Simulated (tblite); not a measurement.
**Geometry relaxation, with input and output: C3H7F3OSi**

C3H7F3OSi, SMILES FC(F)(F)CCO[SiH3], computed with GFN2-xTB geometry optimisation, gas phase (tblite 0.8.0).

It belongs to a series of runs on one base structure; here: constitutional isomer.

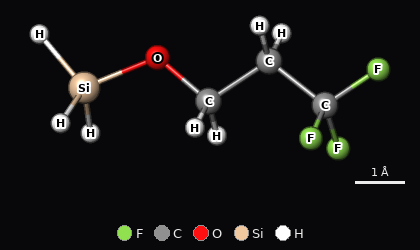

**Figure 1.** The starting structure (ball-and-stick view, seen at a tilt). Bond lengths as drawn: C–C 1.52 Å, C–F 1.34 to 1.35 Å, C–H 1.09 to 1.10 Å, C–O 1.43 Å, H–Si 1.48 Å and O–Si 1.67 Å.

**The input**
```
{"job": {"kind": "relax", "xc": "GFN2-xTB", "basis": "xTB"}, "charge": 0, "multiplicity": 1}
F     -2.414600     1.435100     0.253700
C     -2.367400     0.145500    -0.125400
F     -3.480400    -0.466600     0.321900
F     -2.367100     0.103300    -1.473600
C     -1.143300    -0.534500     0.458000
C      0.119300     0.149100    -0.043000
O      1.239300    -0.529900     0.525700
Si     2.778300     0.007700     0.165900
H     -1.169300    -0.516700     1.547300
H     -1.132900    -1.592300     0.169800
H      0.171500     0.100500    -1.137600
H      0.124200     1.198700     0.274600
H      2.961000    -0.071400    -1.296100
H      3.777100    -0.843000     0.851700
H      2.900000     1.422300     0.600300
```

The first line tells a small driver script what to run in tblite; the rest is the geometry in Å.

Machine: 1 CPU thread, shared host.

Run as:
```bash
OMP_NUM_THREADS=1 python <driver script> task.json out
```

**Log**
```
step      E/eV     max force
  0    -817.67783    1.073
  1    -817.72766    0.662
  2    -817.76917    0.437
  3    -817.77713    0.351
  4    -817.78624    0.304
  5    -817.79203    0.267
  6    -817.80315    0.265
  7    -817.81021    0.253
  8    -817.81576    0.141
  9    -817.81937    0.189
 10    -817.82264    0.210
 11    -817.82605    0.174
 12    -817.82926    0.151
 13    -817.83159    0.109
 14    -817.83310    0.084
 15    -817.83426    0.088
 16    -817.83538    0.080
 17    -817.83663    0.080
 18    -817.83784    0.081
 19    -817.83891    0.074
 20    -817.83999    0.087
 21    -817.84122    0.085
 22    -817.84248    0.075
 23    -817.84358    0.078
 24    -817.84454    0.074
 25    -817.84553    0.083
 26    -817.84657    0.073
 27    -817.84749    0.080
 28    -817.84820    0.073
 29    -817.84878    0.071
 30    -817.84932    0.074
 31    -817.84985    0.070
 32    -817.85039    0.056
 33    -817.85107    0.075
 34    -817.85192    0.094
 35    -817.85269    0.070
 36    -817.85309    0.033
 37    -817.85324    0.029
 38    -817.85334    0.024
 39    -817.85346    0.030
 40    -817.85357    0.028
 41    -817.85364    0.016
 42    -817.85367    0.014
 43    -817.85370    0.014
 44    -817.85373    0.016
 45    -817.85375    0.010
 46    -817.85377    0.011
 47    -817.85378    0.009
```

**Trajectory as extended XYZ (Å, eV, eV/Å), 15 of the 48 frames kept, from step=0 to step=47**
```
15
Properties=species:S:1:pos:R:3:forces:R:3 step=0 energy=-817.67783
F    -2.4146    1.4351    0.2537   -0.3170  -0.2080  -0.2880
C    -2.3674    0.1455   -0.1254    0.3790  -0.4010   0.4000
F    -3.4804   -0.4666    0.3219   -0.0120   0.4010  -0.3620
F    -2.3671    0.1033   -1.4736   -0.2660   0.1410   0.4820
C    -1.1433   -0.5345    0.4580    0.1450  -0.3840  -0.1200
C     0.1193    0.1491   -0.0430    0.7560  -0.4620   0.4400
O     1.2393   -0.5299    0.5257    0.3880   0.8020  -0.5980
Si    2.7783    0.0077    0.1659   -0.1730  -0.1060   0.1640
H    -1.1693   -0.5167    1.5473   -0.1420   0.2140   0.0300
H    -1.1329   -1.5923    0.1698   -0.0770   0.1550  -0.1310
H     0.1715    0.1005   -1.1376    0.0120   0.0340   0.0950
H     0.1242    1.1987    0.2746    0.0360  -0.0500  -0.0760
H     2.9610   -0.0714   -1.2961   -0.0390   0.0380   0.1720
H     3.7771   -0.8430    0.8517   -0.6390   0.1440  -0.1050
H     2.9000    1.4223    0.6003   -0.0510  -0.3180  -0.1020
15
Properties=species:S:1:pos:R:3:forces:R:3 step=3 energy=-817.77713
F    -2.4306    1.4234    0.2402    0.0000   0.0230   0.0530
C    -2.3497    0.1303   -0.1085   -0.0390   0.0520  -0.0230
F    -3.4846   -0.4474    0.3046   -0.0630  -0.0250   0.0290
F    -2.3803    0.1092   -1.4493    0.0280  -0.0500  -0.0400
C    -1.1274   -0.5494    0.4613    0.0550  -0.0040   0.0730
C     0.1464    0.1357   -0.0306   -0.0970   0.0800  -0.0710
O     1.2655   -0.4967    0.5019    0.0940  -0.0790   0.0790
Si    2.7789    0.0104    0.1658    0.1970   0.1860  -0.1990
H    -1.1782   -0.5050    1.5486   -0.0270   0.0270   0.0730
H    -1.1374   -1.5938    0.1589    0.0020  -0.1210  -0.0710
H     0.1733    0.1021   -1.1281    0.0350  -0.0120   0.0180
H     0.1266    1.1919    0.2700    0.0220  -0.0180   0.0020
H     2.9595   -0.0685   -1.2856    0.0440   0.0420  -0.0510
H     3.7359   -0.8393    0.8495   -0.2860  -0.1550   0.1320
H     2.8978    1.4051    0.5945    0.0350   0.0540  -0.0060
15
Properties=species:S:1:pos:R:3:forces:R:3 step=7 energy=-817.81021
F    -2.4352    1.4214    0.2480    0.0590  -0.0590  -0.0080
C    -2.3509    0.1281   -0.1034    0.0420  -0.0580   0.0160
F    -3.4946   -0.4439    0.3043    0.0860  -0.0230   0.0200
F    -2.3766    0.0991   -1.4455    0.0320   0.0080   0.0320
C    -1.1222   -0.5604    0.4710   -0.0430   0.0620  -0.0770
C     0.1541    0.1323   -0.0271    0.0190  -0.0300   0.0310
O     1.2967   -0.4824    0.4950   -0.1440   0.1000  -0.1000
Si    2.8058    0.0417    0.1339   -0.1650  -0.1290   0.1420
H    -1.1858   -0.4982    1.5615    0.0450  -0.1120  -0.1120
H    -1.1368   -1.6076    0.1460    0.0140   0.1660   0.1460
H     0.1826    0.0979   -1.1240   -0.0240  -0.0290   0.0170
H     0.1328    1.1887    0.2708   -0.0200  -0.0190   0.0200
H     2.9770   -0.0533   -1.3132    0.1020   0.0690  -0.0830
H     3.6369   -0.8815    0.8853   -0.1080  -0.0320   0.0130
H     2.9118    1.4261    0.5907    0.1040   0.0860  -0.0570
15
Properties=species:S:1:pos:R:3:forces:R:3 step=10 energy=-817.82264
F    -2.4288    1.4162    0.2515    0.0070   0.0090  -0.0210
C    -2.3486    0.1241   -0.1022    0.0300   0.0170   0.0020
F    -3.4890   -0.4482    0.3086    0.0240  -0.0330   0.0040
F    -2.3705    0.0953   -1.4437   -0.0160   0.0150   0.0040
C    -1.1232   -0.5561    0.4687    0.0810  -0.0040   0.0380
C     0.1522    0.1331   -0.0271   -0.0770   0.0940  -0.0750
O     1.2922   -0.4730    0.4869   -0.0210  -0.0510   0.0330
Si    2.8000    0.0436    0.1325    0.0080   0.0460  -0.0460
H    -1.1827   -0.5087    1.5561    0.0240  -0.0110   0.0400
H    -1.1344   -1.5991    0.1565    0.0130  -0.0800  -0.0070
H     0.1822    0.0936   -1.1227   -0.0620   0.0240  -0.0380
H     0.1318    1.1875    0.2735   -0.0470   0.0450  -0.0130
H     2.9959   -0.0389   -1.3282    0.0440   0.0570   0.1970
H     3.5887   -0.9029    0.9016   -0.0700   0.0050  -0.0170
H     2.9299    1.4416    0.5812    0.0620  -0.1320  -0.1000
15
Properties=species:S:1:pos:R:3:forces:R:3 step=13 energy=-817.83159
F    -2.4230    1.4128    0.2509   -0.0140   0.0400   0.0210
C    -2.3417    0.1208   -0.0994   -0.0440   0.0070  -0.0020
F    -3.4796   -0.4557    0.3120   -0.0120  -0.0180   0.0170
F    -2.3680    0.0946   -1.4404    0.0030  -0.0150  -0.0260
C    -1.1162   -0.5556    0.4704   -0.0630  -0.0700   0.0230
C     0.1453    0.1426   -0.0339    0.0240  -0.0290   0.0170
O     1.2841   -0.4665    0.4801    0.0080   0.0330  -0.0180
Si    2.7925    0.0460    0.1308    0.0220  -0.0540   0.0550
H    -1.1755   -0.5184    1.5572    0.0390   0.0620   0.0760
H    -1.1296   -1.6008    0.1649    0.0460  -0.0710  -0.0670
H     0.1717    0.0946   -1.1281   -0.0560   0.0750  -0.0560
H     0.1233    1.1942    0.2729   -0.0420   0.0620  -0.0540
H     3.0193   -0.0184   -1.3148    0.0340  -0.0060  -0.0090
H     3.5378   -0.9194    0.9119    0.0230  -0.0320   0.0180
H     2.9553    1.4371    0.5587    0.0340   0.0170   0.0050
15
Properties=species:S:1:pos:R:3:forces:R:3 step=17 energy=-817.83663
F    -2.4233    1.4124    0.2533   -0.0160  -0.0660   0.0050
C    -2.3438    0.1179   -0.0965    0.0070  -0.0350   0.0220
F    -3.4791   -0.4611    0.3162   -0.0410   0.0180  -0.0050
F    -2.3672    0.0916   -1.4390   -0.0160  -0.0140   0.0430
C    -1.1180   -0.5631    0.4743    0.0490   0.0580  -0.0230
C     0.1386    0.1470   -0.0383   -0.0450   0.0510  -0.0430
O     1.2797   -0.4560    0.4721    0.0050   0.0280  -0.0260
Si    2.7948    0.0407    0.1372    0.0400   0.0330  -0.0320
H    -1.1647   -0.5136    1.5652    0.0010  -0.0170  -0.0750
H    -1.1190   -1.6097    0.1596   -0.0020   0.0690   0.0330
H     0.1547    0.1094   -1.1360   -0.0180   0.0010   0.0230
H     0.1096    1.2036    0.2611   -0.0320  -0.0280  -0.0060
H     3.0392   -0.0105   -1.3083    0.0190  -0.0440   0.0200
H     3.5175   -0.9372    0.9231    0.0310  -0.0260   0.0230
H     2.9764    1.4365    0.5491    0.0180  -0.0250   0.0410
15
Properties=species:S:1:pos:R:3:forces:R:3 step=20 energy=-817.83999
F    -2.4268    1.4038    0.2570   -0.0190   0.0240   0.0390
C    -2.3466    0.1104   -0.0912   -0.0380   0.0170  -0.0140
F    -3.4852   -0.4631    0.3192   -0.0080  -0.0340   0.0160
F    -2.3696    0.0865   -1.4328   -0.0300  -0.0340  -0.0290
C    -1.1158   -0.5616    0.4728   -0.0090   0.0130  -0.0090
C     0.1300    0.1558   -0.0465    0.0500   0.0340  -0.0200
O     1.2762   -0.4416    0.4605    0.0310   0.0140  -0.0180
Si    2.8014    0.0369    0.1420    0.0200   0.0040  -0.0150
H    -1.1551   -0.5110    1.5611   -0.0070  -0.0190   0.0190
H    -1.1101   -1.6062    0.1595   -0.0050  -0.0100   0.0140
H     0.1379    0.1225   -1.1415    0.0190  -0.0360  -0.0710
H     0.0933    1.2094    0.2504   -0.0050   0.0720   0.0480
H     3.0571   -0.0143   -1.3016    0.0230  -0.0530   0.0200
H     3.5143   -0.9521    0.9331   -0.0400   0.0490  -0.0310
H     2.9947    1.4327    0.5511    0.0180  -0.0410   0.0520
15
Properties=species:S:1:pos:R:3:forces:R:3 step=24 energy=-817.84454
F    -2.4387    1.3948    0.2695   -0.0450   0.0000  -0.0390
C    -2.3566    0.1025   -0.0857    0.0210   0.0010   0.0050
F    -3.4935   -0.4743    0.3273    0.0590  -0.0370   0.0230
F    -2.3823    0.0721   -1.4279   -0.0510   0.0320   0.0150
C    -1.1129   -0.5567    0.4695   -0.0020  -0.0070   0.0050
C     0.1250    0.1763   -0.0626   -0.0480  -0.0130   0.0120
O     1.2777   -0.4144    0.4377   -0.0440   0.0060   0.0030
Si    2.8144    0.0358    0.1426   -0.0470   0.0090  -0.0110
H    -1.1434   -0.5112    1.5590    0.0010   0.0210  -0.0010
H    -1.0985   -1.6029    0.1618    0.0030   0.0000  -0.0230
H     0.1213    0.1337   -1.1606    0.0370   0.0330   0.0460
H     0.0722    1.2301    0.2441    0.0510  -0.0300  -0.0440
H     3.0923   -0.0316   -1.2931    0.0360  -0.0280  -0.0280
H     3.4900   -0.9670    0.9443   -0.0010   0.0060   0.0010
H     3.0287    1.4209    0.5673    0.0290   0.0070   0.0370
15
Properties=species:S:1:pos:R:3:forces:R:3 step=27 energy=-817.84749
F    -2.4551    1.3909    0.2721   -0.0220  -0.0330  -0.0330
C    -2.3619    0.0986   -0.0822   -0.0100  -0.0210   0.0090
F    -3.4886   -0.4904    0.3383   -0.0020  -0.0370   0.0460
F    -2.4007    0.0674   -1.4242   -0.0110   0.0310   0.0200
C    -1.1124   -0.5544    0.4677    0.0290   0.0450  -0.0230
C     0.1169    0.1881   -0.0713    0.0140   0.0020  -0.0040
O     1.2726   -0.3964    0.4239    0.0260  -0.0540   0.0530
Si    2.8152    0.0357    0.1414    0.0230   0.0230  -0.0310
H    -1.1358   -0.5077    1.5588   -0.0080   0.0160  -0.0550
H    -1.0905   -1.6018    0.1591   -0.0090   0.0520  -0.0080
H     0.1171    0.1459   -1.1687   -0.0190   0.0260   0.0220
H     0.0671    1.2422    0.2339    0.0000  -0.0220  -0.0310
H     3.1220   -0.0496   -1.2911   -0.0060   0.0110   0.0390
H     3.4737   -0.9728    0.9498   -0.0040  -0.0160   0.0130
H     3.0561    1.4124    0.5859   -0.0010  -0.0230  -0.0160
15
Properties=species:S:1:pos:R:3:forces:R:3 step=30 energy=-817.84932
F    -2.4688    1.3855    0.2703   -0.0280   0.0190   0.0330
C    -2.3667    0.0938   -0.0793   -0.0240   0.0120  -0.0110
F    -3.4847   -0.5057    0.3511    0.0100  -0.0240   0.0230
F    -2.4143    0.0679   -1.4203   -0.0180  -0.0290  -0.0230
C    -1.1098   -0.5481    0.4631   -0.0140   0.0050  -0.0150
C     0.1155    0.1948   -0.0764    0.0570  -0.0030   0.0030
O     1.2717   -0.3909    0.4208    0.0170   0.0010  -0.0050
Si    2.8171    0.0355    0.1402    0.0180  -0.0470   0.0540
H    -1.1316   -0.5029    1.5526   -0.0020   0.0220   0.0070
H    -1.0864   -1.5946    0.1559    0.0020   0.0060  -0.0230
H     0.1123    0.1567   -1.1723    0.0090  -0.0130  -0.0350
H     0.0642    1.2481    0.2241    0.0110   0.0310   0.0210
H     3.1395   -0.0593   -1.2855   -0.0180   0.0240  -0.0050
H     3.4648   -0.9774    0.9538   -0.0070  -0.0130   0.0060
H     3.0727    1.4045    0.5950   -0.0140   0.0090  -0.0280
15
Properties=species:S:1:pos:R:3:forces:R:3 step=34 energy=-817.85192
F    -2.4990    1.3800    0.2762   -0.0200  -0.0290  -0.0080
C    -2.3776    0.0903   -0.0771    0.0310  -0.0050   0.0150
F    -3.4749   -0.5339    0.3752    0.0140   0.0220  -0.0350
F    -2.4415    0.0599   -1.4179   -0.0370  -0.0080   0.0380
C    -1.1064   -0.5357    0.4532    0.0230   0.0110   0.0090
C     0.1225    0.2068   -0.0856   -0.0840   0.0330  -0.0280
O     1.2750   -0.3824    0.4145   -0.0350   0.0190  -0.0290
Si    2.8268    0.0272    0.1476   -0.0180   0.0230  -0.0290
H    -1.1270   -0.4892    1.5436    0.0110  -0.0010  -0.0130
H    -1.0799   -1.5818    0.1439    0.0080   0.0070   0.0010
H     0.1124    0.1678   -1.1834    0.0560  -0.0060   0.0250
H     0.0672    1.2618    0.2155    0.0430  -0.0220   0.0020
H     3.1599   -0.0641   -1.2781   -0.0200   0.0110   0.0300
H     3.4448   -0.9947    0.9670    0.0390  -0.0500   0.0370
H     3.0934    1.3962    0.5985   -0.0120  -0.0070  -0.0160
15
Properties=species:S:1:pos:R:3:forces:R:3 step=37 energy=-817.85324
F    -2.5179    1.3758    0.2790    0.0100  -0.0040  -0.0080
C    -2.3820    0.0886   -0.0753   -0.0140  -0.0110   0.0070
F    -3.4683   -0.5477    0.3853   -0.0290  -0.0040  -0.0030
F    -2.4606    0.0549   -1.4145    0.0010   0.0070   0.0050
C    -1.1041   -0.5276    0.4475   -0.0010   0.0020   0.0010
C     0.1216    0.2153   -0.0922    0.0100   0.0040  -0.0030
O     1.2727   -0.3776    0.4092   -0.0030  -0.0130   0.0070
Si    2.8290    0.0209    0.1530   -0.0090   0.0020  -0.0020
H    -1.1233   -0.4811    1.5375    0.0200  -0.0080   0.0030
H    -1.0759   -1.5735    0.1372    0.0130   0.0020   0.0100
H     0.1187    0.1731   -1.1886    0.0180   0.0170  -0.0100
H     0.0739    1.2685    0.2118    0.0100   0.0130  -0.0110
H     3.1653   -0.0671   -1.2706   -0.0090  -0.0030   0.0020
H     3.4467   -1.0046    0.9743   -0.0090  -0.0010   0.0000
H     3.0998    1.3901    0.5996   -0.0090  -0.0020   0.0010
15
Properties=species:S:1:pos:R:3:forces:R:3 step=40 energy=-817.85357
F    -2.5190    1.3746    0.2781   -0.0040   0.0070   0.0160
C    -2.3842    0.0870   -0.0741   -0.0030   0.0050  -0.0060
F    -3.4715   -0.5493    0.3854    0.0040   0.0050   0.0020
F    -2.4633    0.0551   -1.4132    0.0030  -0.0120  -0.0120
C    -1.1038   -0.5260    0.4468   -0.0030  -0.0050  -0.0040
C     0.1223    0.2171   -0.0936    0.0130  -0.0050   0.0040
O     1.2712   -0.3796    0.4100   -0.0020   0.0020   0.0030
Si    2.8273    0.0200    0.1538    0.0020  -0.0190   0.0200
H    -1.1196   -0.4812    1.5369    0.0130   0.0040   0.0030
H    -1.0733   -1.5721    0.1379    0.0120  -0.0060  -0.0010
H     0.1237    0.1760   -1.1901   -0.0010   0.0070  -0.0030
H     0.0775    1.2706    0.2099    0.0020   0.0040  -0.0040
H     3.1628   -0.0678   -1.2692   -0.0050  -0.0040  -0.0130
H     3.4479   -1.0055    0.9747   -0.0210   0.0130  -0.0110
H     3.0976    1.3891    0.5998   -0.0090   0.0040   0.0050
15
Properties=species:S:1:pos:R:3:forces:R:3 step=44 energy=-817.85373
F    -2.5224    1.3736    0.2802    0.0040  -0.0040  -0.0030
C    -2.3854    0.0863   -0.0738    0.0070  -0.0020   0.0020
F    -3.4713   -0.5512    0.3873    0.0060  -0.0020   0.0020
F    -2.4662    0.0528   -1.4129    0.0040   0.0030   0.0040
C    -1.1029   -0.5248    0.4455    0.0060   0.0030  -0.0010
C     0.1235    0.2187   -0.0949   -0.0050   0.0040  -0.0040
O     1.2707   -0.3789    0.4100   -0.0020   0.0000   0.0020
Si    2.8273    0.0187    0.1548   -0.0070   0.0100  -0.0110
H    -1.1154   -0.4797    1.5359    0.0030   0.0040  -0.0050
H    -1.0696   -1.5712    0.1372    0.0030   0.0030  -0.0020
H     0.1261    0.1790   -1.1916   -0.0040  -0.0020  -0.0010
H     0.0798    1.2727    0.2078   -0.0040  -0.0010   0.0020
H     3.1631   -0.0684   -1.2692   -0.0070  -0.0050   0.0060
H     3.4406   -1.0080    0.9765    0.0030  -0.0070   0.0060
H     3.0976    1.3884    0.6003   -0.0060  -0.0040   0.0040
15
Properties=species:S:1:pos:R:3:forces:R:3 step=47 energy=-817.85378
F    -2.5225    1.3729    0.2808    0.0070   0.0030  -0.0050
C    -2.3849    0.0859   -0.0736   -0.0010  -0.0020   0.0020
F    -3.4704   -0.5516    0.3881    0.0020  -0.0080   0.0030
F    -2.4661    0.0522   -1.4126    0.0030   0.0050   0.0010
C    -1.1020   -0.5243    0.4448   -0.0010  -0.0020   0.0020
C     0.1230    0.2198   -0.0958    0.0040   0.0020  -0.0010
O     1.2696   -0.3785    0.4101    0.0000   0.0030  -0.0050
Si    2.8261    0.0185    0.1548    0.0020  -0.0060   0.0070
H    -1.1129   -0.4788    1.5349   -0.0020   0.0030   0.0050
H    -1.0674   -1.5707    0.1370    0.0000   0.0000  -0.0040
H     0.1255    0.1803   -1.1924    0.0010  -0.0030  -0.0050
H     0.0792    1.2735    0.2071   -0.0030   0.0050   0.0030
H     3.1621   -0.0701   -1.2684   -0.0040  -0.0020  -0.0060
H     3.4398   -1.0086    0.9768   -0.0030   0.0000   0.0000
H     3.0963    1.3873    0.6018   -0.0040   0.0030   0.0030
```

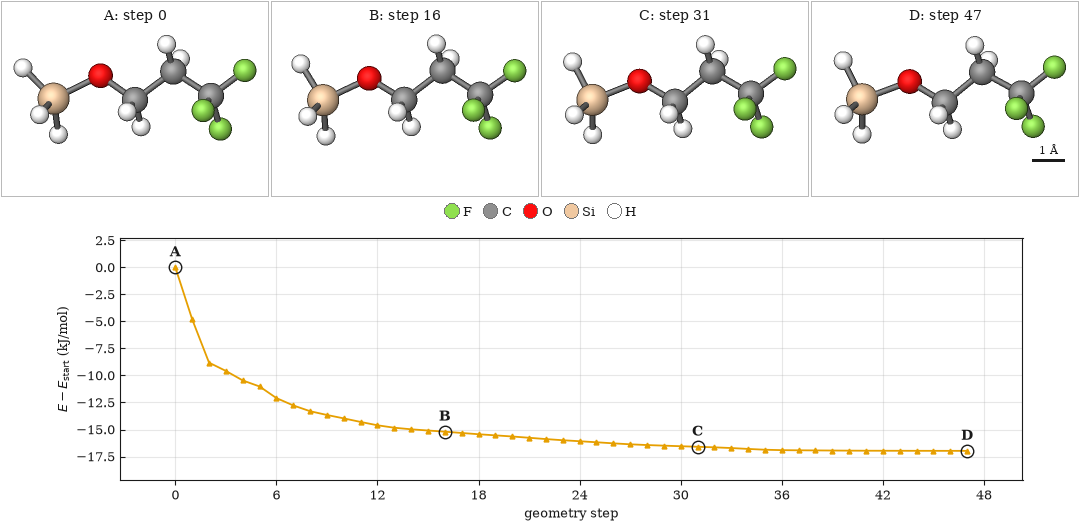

**Figure 2.** Frames of the relaxation (ball-and-stick view, seen at a tilt) above the curves, on which the letters mark them (steps are counted from 0).

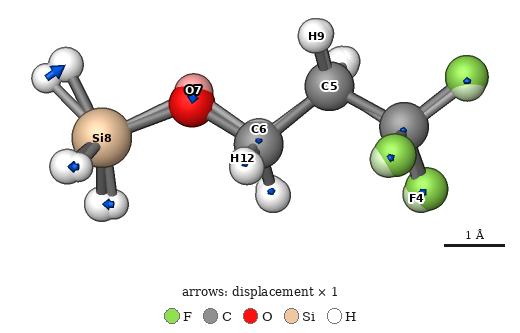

**Figure 3.** Start (faint) and end (solid) with the displacements as blue arrows, at true length (ball-and-stick view, seen at a tilt). The two geometries are laid on each other by the best rigid fit. Over 47 geometry steps the energy falls by 17.0 kJ/mol. Largest force component: 0.8 eV/Å at the start, 0.008 eV/Å at the end. H14 moves most after the best rigid fit: 0.40 Å. By element the largest moves are H 0.40 Å, O 0.19 Å, F 0.13 Å, C 0.09 Å, Si 0.05 Å. Among the contacts that change: O7–Si8 1.669 → 1.626 Å, C6–O7 1.428 → 1.389 Å, Si8–H14 1.480 → 1.452 Å, C5–C6 1.521 → 1.532 Å. Among the angles that change: O7–Si8–H14 109.7° → 98.2°, C6–O7–Si8 119.0° → 128.9°, H13–Si8–H14 110.2° → 114.2°. (Atoms are counted from 1 in the order of the input.)

**Key numbers**

| quantity | value |
| --- | --- |
| outcome | converged |
| total energy | −817.8538 eV |
| wall time | 0.85 s |
| peak memory | 0.18 GiB |

Hardware: one thread of Intel Xeon at 2.5 GHz. The machine was shared with other jobs.
